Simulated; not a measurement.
# The F-CC-F chair bilayer (AA) between two gates, part 2 of 4

Aim: charge, voltage and capacitance of the F-CC-F chair bilayer (AA) in a field-effect set-up.

Plane-wave DFT, PBE-D3(BJ), built-in PAW.

So far. Step 2 (Relaxation): The lattice constant a goes from 2.508 to 2.598 Å.

## 3. Gated layer, added electrons 0

The slab is cut off from its images along the normal. A charged sheet stands for each gate, the layer takes the opposite charge, and a barrier ahead of the sheet keeps electrons from leaking to it. The uncharged case sets the zero; a dense mesh is needed because few carriers fill a small part of the zone.

The cell differs from the one that the last finished run ended in (c 49.033 → 48.174 Å).

input.yaml

```yaml
crystal:
  lattice:
    - [2.5978510607, 0.0, 0.0]
    - [-1.2989255304, 2.2498050139, 0.0]
    - [0.0, 0.0, 48.1736008508]
  atoms:
    - { symbol: F, position: [0.6666666667, 0.3333333333, 0.4047860167] }
    - { symbol: C, position: [0.6666666667, 0.3333333333, 0.4332547376] }
    - { symbol: C, position: [0.3333333333, 0.6666666667, 0.4434710898] }
    - { symbol: F, position: [0.3333333333, 0.6666666667, 0.4719334672] }
    - { symbol: F, position: [0.6666666667, 0.3333333333, 0.5280665328] }
    - { symbol: C, position: [0.6666666667, 0.3333333333, 0.5565289102] }
    - { symbol: C, position: [0.3333333333, 0.6666666667, 0.5667452624] }
    - { symbol: F, position: [0.3333333333, 0.6666666667, 0.5952139833] }
  periodic: [true, true, false]
  symmetry: { detect: true }
kpoints:
  mp_grid: { grid: [48, 48, 1] }
  band_path:
    path: [[0, 0, 0], [0.5, 0, 0], [0.33333333, 0.33333333, 0], [0, 0, 0]]
    npoints: 16
hamiltonian:
  xc: pbe
  dispersion: d3bj
scf:
  occupations: { method: fermi_dirac, width: 0.05 }
  convergence: { dr2_threshold: 1.0e-10 }
output:
  forces: true
  eigenvalues: true
  dos: { projected: true, e_range: [-3, 3], de: 0.01 }
  write_potential: true
  write_density: true
  volumetric_format: npy
  elf: true
external_charges:
  - { charge: 0, barrier: 10, axis: 3, height: 33.174, sigma: 0.25 }
  - { charge: 0, barrier: 10, axis: 3, height: 15.0, sigma: 0.25 }
```

Launch:

```sh
$ dft run input.yaml --threads 4 --pin off --max-ram 6144MiB --backend cpu --events-out ev --progress --plain --runs-dir out
```

Numbers of over 12 decimals in the logs are rounded to 6 here.

What it wrote:

```text
[...]
Crystal: 8 atoms, lattice volume = 281.558 Å³
Basis set: ecut = 420 eV, 5651 PW (Γ), exchange–correlation on 36×36×648 points (8 copies of the dense FFT grid, shifted against one another)
Bands: 30, of which v1, the nominal top of the filled ones, is band 22 counted from 1 (21 counted from 0)
Symmetry: 6 space group operations
k-points: 217 of 2304 (time reversal used)
[...]
SCF iter   1: F=—  HF=-4233.270765 eV  |F-HF|=—  |Δ(HF+E_count)|=         —  Δρ=4.53e-3  dr2=2.33e-2  ethr=1.77e-3  ⟨swp⟩=12.4  Hψ=54677  notcnv=0  defer=296
[...]
SCF iter  10: F=-4233.268691 eV  HF=-4233.268691 eV  |F-HF|=7.19e-11  |Δ(HF+E_count)|=  6.61e-10  Δρ=1.60e-7  dr2=3.15e-11  ethr=1.00e-12  ⟨swp⟩=21.9  Hψ=68380  notcnv=0
SCF 1 converged in 10 iterations: F = -4233.268691 eV  dr2 = 3.15e-11
[...]
NSCF: frozen V_eff on 49 k-points
[...]
SCF converged after 10 iterations
Free energy (F): -4233.268691 eV
[...]
Internal energy: -4233.268691 eV  (E = F + TS)
E sigma→0 (E₀):  -4233.268691 eV
Fermi energy:    -6.103159 eV
[...]
--- Forces (eV/Å), atoms and charges each counted from 1 ---
  atom   1  F      0.00000000     0.00000000     0.00001978
  atom   2  C     -0.00000000    -0.00000000    -0.00004485
  atom   3  C      0.00000000     0.00000000     0.00003810
  atom   4  F      0.00000000    -0.00000000    -0.00003132
  atom   5  F      0.00000000     0.00000000     0.00003173
  atom   6  C     -0.00000000    -0.00000000    -0.00003990
  atom   7  C      0.00000000     0.00000000     0.00004270
  atom   8  F     -0.00000000    -0.00000000    -0.00001844
  external charge   1     0.00000000     0.00000000     0.00000427
  external charge   2     0.00000000     0.00000000    -0.00000427
  max |Σ_I F_I| component, the external charges' with the atoms': 2.19e-6 eV/Å
--- Band table (eV; the first three rows and the last of 217) ---
  k-point 0: bands = [... 18 lower, -7.6987, -7.6987, -7.6929, -7.6929, -4.6029, -4.3315, -0.2934, -0.2934, ... 4 higher]
  k-point 1: bands = [... 18 lower, -7.7315, -7.7254, -7.7102, -7.7041, -4.5761, -4.3043, -0.2882, -0.2852, ... 4 higher]
  k-point 2: bands = [... 18 lower, -7.8262, -7.8196, -7.7435, -7.7368, -4.4992, -4.2266, -0.2753, -0.2726, ... 4 higher]
  k-point 216: bands = [... 18 lower, -11.3289, -11.3289, -10.7332, -10.6638, 1.2289, 1.2289, 1.2860, 1.2860, ... 4 higher]
```

Run time: 75 s. Hardware: 4 threads of Intel Xeon 6975P-C (Granite Rapids), shared host; peak memory 1.6 GiB.

The column dr2 measures how far the density is from self-consistency, as an energy; F and HF (Harris–Foulkes) agree once it is small.

Numbers from this step:

```
gap along the path                                                                  : 3.090 eV
smallest direct gap along the path                                                  : 3.090 eV
gap, the smaller of path and mesh                                                   : 3.090 eV
potential beyond the upper barrier and gate, less the barrier, from the Fermi level : 6.103 eV
```

Running mean over a fixed 2.5 Å (it still follows the layers) of the planar mean; beyond a gate it holds the 10 eV model barrier. Table of electron's electrostatic potential energy less the Fermi level by z:

| z (Å) | electron's electrostatic potential energy less the Fermi level (eV) |
| --- | --- |
| 5 | 16.1 |
| 10 | 16.1 |
| 15 | 11.1 |
| 20 | -7.39 |
| 25 | 0.493 |
| 30 | 4.24 |
| 35 | 16.1 |
| 40 | 16.1 |

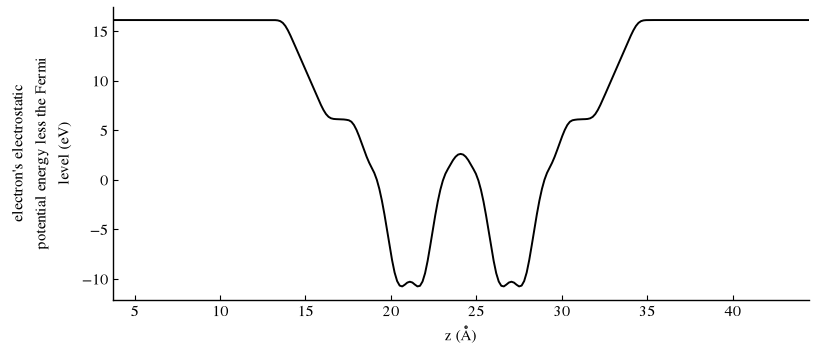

Electron's electrostatic potential energy less the Fermi level, plotted against z.

Density of states against energy, zero at the Fermi level of the run, which the smearing sets inside the gap; read off at these points:

| energy (eV) | density of states (states/eV a cell) |
| --- | --- |
| -3.0 | 3.93 |
| -2.5 | 1.53 |
| -2.0 | 0.987 |
| -1.5 | 0 |
| -1.0 | 0 |
| -0.5 | 0 |
| 0.0 | 0 |
| 0.5 | 0 |
| 1.0 | 0 |
| 1.5 | 0.00826 |
| 2.0 | 0.310 |
| 2.5 | 0.456 |
| 3.0 | 0.674 |

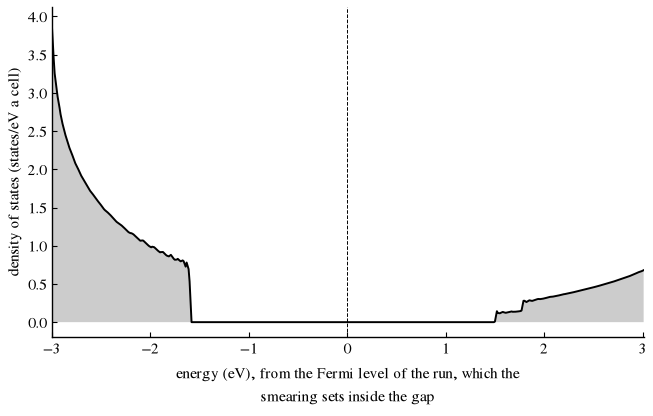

Density of states, plotted against energy.

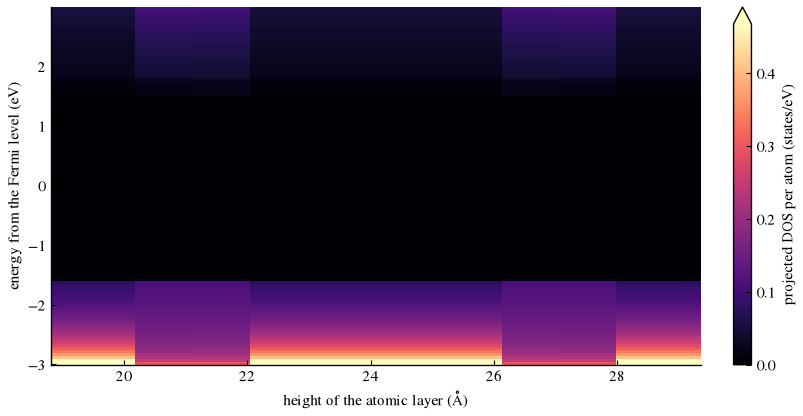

Projected DOS per atom over height of the atomic layer and energy from the Fermi level. Layers: F C C F F C C F from below.

The electronic bands at the labelled points (eV, zero at the Fermi level of the run, which the smearing sets inside the gap):

| point | band 19 | band 20 | band 21 | band 22 | band 23 | band 24 | band 25 | band 26 |
| --- | --- | --- | --- | --- | --- | --- | --- | --- |
| Γ | -1.60 | -1.60 | -1.59 | -1.59 | 1.50 | 1.77 | 5.81 | 5.81 |
| M | -5.18 | -5.15 | -3.03 | -3.01 | 3.85 | 3.87 | 7.17 | 7.18 |
| K | -5.23 | -5.23 | -4.63 | -4.56 | 7.33 | 7.33 | 7.39 | 7.39 |
| Γ | -1.60 | -1.60 | -1.59 | -1.59 | 1.50 | 1.77 | 5.81 | 5.81 |

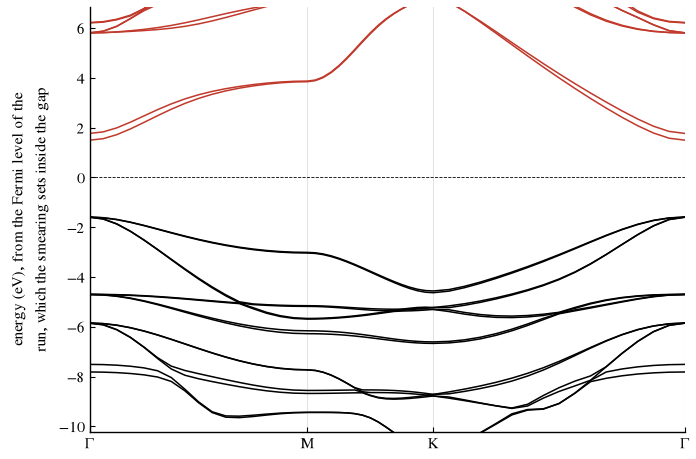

Electronic bands along the path; lines of filled and empty bands in two colours.

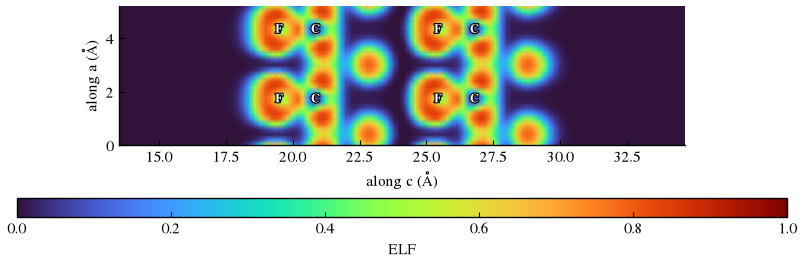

ELF in the ca plane at fractional y = 0.333, with atoms of F and C within 0.2 Å of it. It is the smooth field of the valence electrons, not physical close to the nuclei. The far vacuum is left out of the map.

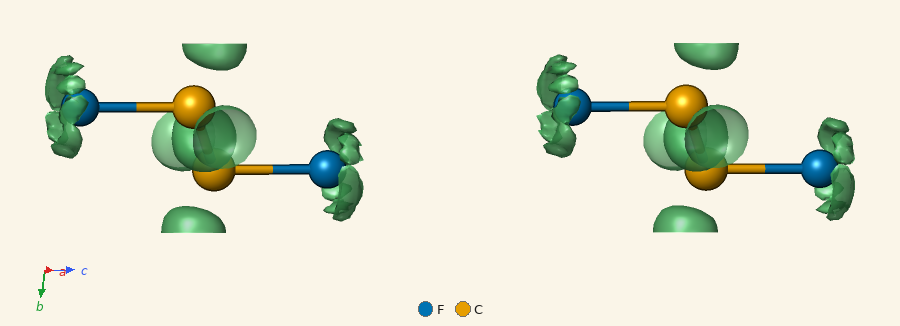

Surface of ELF = 0.85.

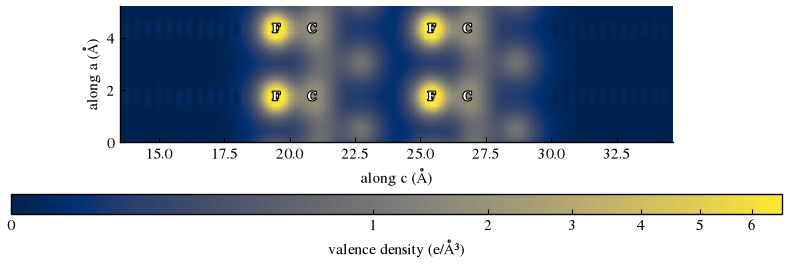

Valence density in the ca plane at fractional y = 0.333, with atoms of F and C within 0.2 Å of it. It is the smooth field of the valence electrons, not physical close to the nuclei. The colour scale is stretched toward low values. The far vacuum is left out of the map.

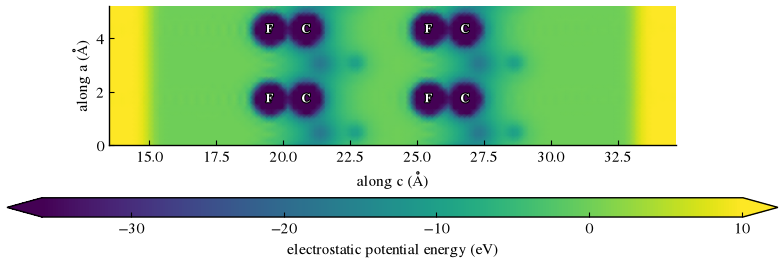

Electrostatic potential energy in the ca plane at fractional y = 0.333, with atoms of F and C within 0.2 Å of it. With pseudopotentials it is smooth inside the atoms' cores, unlike the true potential. The far vacuum is left out of the map.

The gap, the smaller of path and mesh, is 3.090 eV.

## 4. Gated layer, added electrons 3×10¹³ per cm²

input.yaml, the sections that differ from step 3:

```yaml
total_charge: -0.017534
kpoints:
  mp_grid: { grid: [48, 48, 1] }
output:
  forces: true
  eigenvalues: true
  write_potential: true
  write_density: true
  volumetric_format: npy
external_charges:
  - { charge: 0, barrier: 10, axis: 3, height: 33.174, sigma: 0.25 }
  - { charge: 0.008767, axis: 3, height: 34.674, sigma: 0.5 }
  - { charge: 0, barrier: 10, axis: 3, height: 15.0, sigma: 0.25 }
  - { charge: 0.008767, axis: 3, height: 13.5, sigma: 0.5 }
# crystal, hamiltonian, scf: as in step 3
```

What it wrote:

```text
[...]
Crystal: 8 atoms, lattice volume = 281.558 Å³
Basis set: ecut = 420 eV, 5651 PW (Γ), exchange–correlation on 36×36×648 points (8 copies of the dense FFT grid, shifted against one another)
Bands: 31, of which v1, the nominal top of the filled ones, is band 22 counted from 1 (21 counted from 0)
Symmetry: 6 space group operations
k-points: 217 of 2304 (time reversal used)
[...]
SCF iter   1: F=—  HF=-4234.786871 eV  |F-HF|=—  |Δ(HF+E_count)|=         —  Δρ=6.36e-2  dr2=5.16e0  ethr=3.10e-3  ⟨swp⟩=11.4  Hψ=50990  notcnv=0  defer=190
[...]
SCF iter  12: F=-4233.335721 eV  HF=-4233.335721 eV  |F-HF|=6.27e-10  |Δ(HF+E_count)|=  2.33e-10  Δρ=9.25e-8  dr2=1.42e-11  ethr=1.00e-12  ⟨swp⟩=25.0  Hψ=66494  notcnv=0
SCF 1 converged in 12 iterations: F = -4233.335721 eV  dr2 = 1.42e-11
[...]
SCF converged after 12 iterations
Free energy (F): -4233.335721 eV
[...]
Internal energy: -4233.334645 eV  (E = F + TS)
E sigma→0 (E₀):  -4233.335183 eV
Entropy (-TS):   -0.001076 eV (-0.134 meV/atom)
Fermi energy:    -2.918515 eV
[...]
--- Forces (eV/Å), atoms and charges each counted from 1 ---
  atom   1  F      0.00000000     0.00000000    -0.10116578
  atom   2  C     -0.00000000    -0.00000000     0.13955836
  atom   3  C      0.00000000     0.00000000    -0.05270122
  atom   4  F     -0.00000000     0.00000000     0.01381392
  atom   5  F     -0.00000000     0.00000000    -0.01381460
  atom   6  C     -0.00000000     0.00000000     0.05269975
  atom   7  C      0.00000000     0.00000000    -0.13955560
  atom   8  F      0.00000000    -0.00000000     0.10116529
  external charge   1     0.00000000     0.00000000     0.00000897
  external charge   2     0.00000000     0.00000000    -0.00118914
  external charge   3     0.00000000     0.00000000    -0.00000898
  external charge   4     0.00000000     0.00000000     0.00118914
  max |Σ_I F_I| component, the external charges' with the atoms': 1.09e-7 eV/Å
--- Band table (eV; the first three rows and the last of 217) ---
  k-point 0: bands = [... 18 lower, -6.1380, -6.1380, -6.1321, -6.1321, -3.0511, -2.7818, 1.1242, 1.1402, ... 5 higher]
  k-point 1: bands = [... 18 lower, -6.1710, -6.1648, -6.1495, -6.1433, -3.0244, -2.7547, 1.1337, 1.1505, ... 5 higher]
  k-point 2: bands = [... 18 lower, -6.2660, -6.2593, -6.1830, -6.1763, -2.9476, -2.6773, 1.1595, 1.1778, ... 5 higher]
  k-point 216: bands = [... 18 lower, -9.7713, -9.7713, -9.1871, -9.1153, 2.7792, 2.7792, 2.8479, 2.8479, ... 5 higher]
```

It took 77 s on 4 threads; peak memory 1.6 GiB; 5 min of CPU time.

Numbers from this step:

```
energy at zero smearing                                                             : -4233.3352 eV
potential beyond the upper barrier and gate, less the barrier, from the Fermi level : 2.919 eV
```

Force by atom:

| atom | x (eV/Å) | y (eV/Å) | z (eV/Å) | size |
| --- | --- | --- | --- | --- |
| F1 | 0.000 | 0.000 | -0.101 | 0.101 |
| C2 | 0.000 | 0.000 | 0.140 | 0.140 |
| C3 | 0.000 | 0.000 | -0.053 | 0.053 |
| F4 | 0.000 | 0.000 | 0.014 | 0.014 |
| F5 | 0.000 | 0.000 | -0.014 | 0.014 |
| C6 | 0.000 | 0.000 | 0.053 | 0.053 |
| C7 | 0.000 | 0.000 | -0.140 | 0.140 |
| F8 | 0.000 | 0.000 | 0.101 | 0.101 |

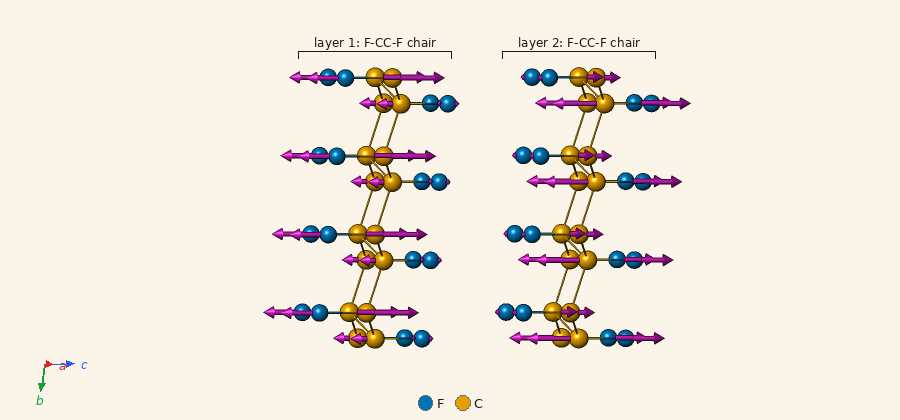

Force as arrows, the longest 0.140 eV/Å. 2×4×1 cells are drawn.

Against the uncharged case this takes +3.18 V.

## 5. Gated layer, added electrons -3×10¹³ per cm²

input.yaml: that of step 4 with these lines changed.

```diff
@@ -16,3 +16,3 @@
   symmetry: { detect: true }
-total_charge: -0.017534
+total_charge: 0.017534
 kpoints:
@@ -33,4 +33,4 @@
   - { charge: 0, barrier: 10, axis: 3, height: 33.174, sigma: 0.25 }
-  - { charge: 0.008767, axis: 3, height: 34.674, sigma: 0.5 }
+  - { charge: -0.008767, axis: 3, height: 34.674, sigma: 0.5 }
   - { charge: 0, barrier: 10, axis: 3, height: 15.0, sigma: 0.25 }
-  - { charge: 0.008767, axis: 3, height: 13.5, sigma: 0.5 }
+  - { charge: -0.008767, axis: 3, height: 13.5, sigma: 0.5 }
```

What it wrote:

```text
[...]
Crystal: 8 atoms, lattice volume = 281.558 Å³
Basis set: ecut = 420 eV, 5651 PW (Γ), exchange–correlation on 36×36×648 points (8 copies of the dense FFT grid, shifted against one another)
Bands: 30, of which v1, the nominal top of the filled ones, is band 22 counted from 1 (21 counted from 0)
Symmetry: 6 space group operations
k-points: 217 of 2304 (time reversal used)
[...]
--- Band table (eV; the first three rows and the last of 217) ---
  k-point 0: bands = [... 18 lower, -9.2728, -9.2728, -9.2670, -9.2670, -6.1671, -5.8941, -1.8769, -1.8769, ... 4 higher]
  k-point 1: bands = [... 18 lower, -9.3054, -9.2994, -9.2841, -9.2781, -6.1402, -5.8668, -1.8712, -1.8679, ... 4 higher]
  k-point 2: bands = [... 18 lower, -9.3997, -9.3931, -9.3172, -9.3107, -6.0632, -5.7889, -1.8562, -1.8532, ... 4 higher]
  k-point 216: bands = [... 18 lower, -12.8722, -12.8722, -12.2903, -12.2232, -0.3451, -0.3451, -0.2768, -0.2768, ... 4 higher]
[key lines of the parts left out:]
SCF converged after 10 iterations
Free energy (F): -4233.122100 eV
Fermi energy:    -9.241528 eV
```

Wall time 69 s (4 threads); peak memory 1.6 GiB.

Against the uncharged case this takes -3.14 V.

## 6. Gated layer, added electrons 8×10¹³ per cm²

input.yaml: that of step 5 with these lines changed.

```diff
@@ -16,3 +16,3 @@
   symmetry: { detect: true }
-total_charge: 0.017534
+total_charge: -0.046758
 kpoints:
@@ -33,4 +33,4 @@
   - { charge: 0, barrier: 10, axis: 3, height: 33.174, sigma: 0.25 }
-  - { charge: -0.008767, axis: 3, height: 34.674, sigma: 0.5 }
+  - { charge: 0.023379, axis: 3, height: 34.674, sigma: 0.5 }
   - { charge: 0, barrier: 10, axis: 3, height: 15.0, sigma: 0.25 }
-  - { charge: -0.008767, axis: 3, height: 13.5, sigma: 0.5 }
+  - { charge: 0.023379, axis: 3, height: 13.5, sigma: 0.5 }
```

What it wrote:

```text
[...]
Crystal: 8 atoms, lattice volume = 281.558 Å³
Basis set: ecut = 420 eV, 5651 PW (Γ), exchange–correlation on 36×36×648 points (8 copies of the dense FFT grid, shifted against one another)
Bands: 31, of which v1, the nominal top of the filled ones, is band 22 counted from 1 (21 counted from 0)
Symmetry: 6 space group operations
k-points: 217 of 2304 (time reversal used)
[...]
--- Band table (eV; the first three rows and the last of 217) ---
  k-point 0: bands = [... 18 lower, -3.5562, -3.5562, -3.5501, -3.5501, -0.4906, -0.2260, 2.6910, 2.7057, ... 5 higher]
  k-point 1: bands = [... 18 lower, -3.5893, -3.5830, -3.5678, -3.5615, -0.4640, -0.1991, 2.7038, 2.7189, ... 5 higher]
  k-point 2: bands = [... 18 lower, -3.6850, -3.6780, -3.6015, -3.5947, -0.3877, -0.1224, 2.7417, 2.7577, ... 5 higher]
  k-point 216: bands = [... 18 lower, -7.1699, -7.1699, -6.6269, -6.5513, 5.3280, 5.3280, 5.4444, 5.4444, ... 5 higher]
[key lines of the parts left out:]
SCF converged after 11 iterations
Free energy (F): -4233.384918 eV
Fermi energy:    -0.192475 eV
```

Wall time 77 s (4 threads); peak memory 1.6 GiB; 5 min of CPU time.

Against the uncharged case this takes +5.91 V.

## 7. Gated layer, added electrons -8×10¹³ per cm²

input.yaml: that of step 6 with these lines changed.

```diff
@@ -16,3 +16,3 @@
   symmetry: { detect: true }
-total_charge: -0.046758
+total_charge: 0.046758
 kpoints:
@@ -33,4 +33,4 @@
   - { charge: 0, barrier: 10, axis: 3, height: 33.174, sigma: 0.25 }
-  - { charge: 0.023379, axis: 3, height: 34.674, sigma: 0.5 }
+  - { charge: -0.023379, axis: 3, height: 34.674, sigma: 0.5 }
   - { charge: 0, barrier: 10, axis: 3, height: 15.0, sigma: 0.25 }
-  - { charge: 0.023379, axis: 3, height: 13.5, sigma: 0.5 }
+  - { charge: -0.023379, axis: 3, height: 13.5, sigma: 0.5 }
```

What it wrote:

```text
[...]
Crystal: 8 atoms, lattice volume = 281.558 Å³
Basis set: ecut = 420 eV, 5651 PW (Γ), exchange–correlation on 36×36×648 points (8 copies of the dense FFT grid, shifted against one another)
Bands: 30, of which v1, the nominal top of the filled ones, is band 22 counted from 1 (21 counted from 0)
Symmetry: 6 space group operations
k-points: 217 of 2304 (time reversal used)
[...]
k-point 0: bands = [... 18 lower, -11.8961, -11.8961, -11.8904, -11.8904, -8.7775, -8.5023, -4.5166, -4.5166, ... 4 higher]
  k-point 1: bands = [... 18 lower, -11.9284, -11.9226, -11.9073, -11.9015, -8.7506, -8.4749, -4.5107, -4.5073, ... 4 higher]
  k-point 2: bands = [... 18 lower, -12.0218, -12.0155, -11.9400, -11.9337, -8.6736, -8.3967, -4.4948, -4.4916, ... 4 higher]
  k-point 216: bands = [... 18 lower, -15.4225, -15.4225, -14.8837, -14.8205, -2.9831, -2.9831, -2.8699, -2.8699, ... 4 higher]
[key lines of the parts left out:]
SCF converged after 10 iterations
Free energy (F): -4232.816682 eV
Fermi energy:    -11.933658 eV
```

The job ended after 76 s (4 threads; peak memory 1.6 GiB; 5 min of CPU time).

Against the uncharged case this takes -5.83 V.

(Part 2 of 4 ends here.)

[Logs are printed without paths, hosts, clocks, repeated set-up lines and the standing remarks that a program may print on its own settings, such as how far it seeks lower states.]

[Hosts, paths, dates, database ids (printed as entryN), source tags and the programs' standing remarks are cut or masked in the printed files.]

[Maps of the electrostatic potential energy from the program leave out the sawtooth potential of an applied field or a dipole correction, so their vacuum need not be flat; planar profiles and work functions include it.]
